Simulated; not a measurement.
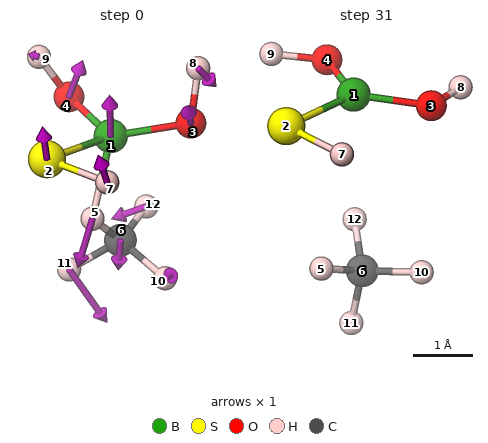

The structure of CH₇BO₂S (started from a transition state, displaced along its imaginary mode) before (left) and after (right) a relaxation, at one scale. The purple arrows give the displacements, at their true length.

The picture is a ball-and-stick view, seen from a free direction.

These are results of an electronic-structure code, RKS PBE0-D4/def2-TZVP, not measurements. (force threshold 0.005 eV/Å; at most 200 steps)

Describe what moved and what it gained.

The largest move after the best rigid fit is that of H11, 1.27 Å. Largest moves by element: H 1.27 Å, B 0.91 Å, O 0.82 Å, S 0.66 Å, C 0.64 Å. Some distances before and after: B1–H5 1.452 → 3.191 Å, B1–C6 2.004 → 3.532 Å, S2–H5 2.030 → 3.405 Å, B1–S2 1.945 → 1.827 Å. Bonds break, among them: B1–H5 (1.45 → 3.19 Å). Among the angles between lasting bonds that change: H5–C6–H12 128.1° → 109.4°, H5–C6–H11 94.2° → 109.6°, B1–O4–H9 105.6° → 115.0°. The energy falls by 47.1 kcal/mol in 28 accepted moves (31 points after the start). The largest force component goes from 3 to 0.0048 eV/Å. The line search rejected the trial steps at points 8, 12, 28 of the run, counted from 0. The forces were under the threshold at step 26 (counted from 0), but the run went on from there. The run took 51 s on 8 threads of Arm Neoverse V2, on a shared host.
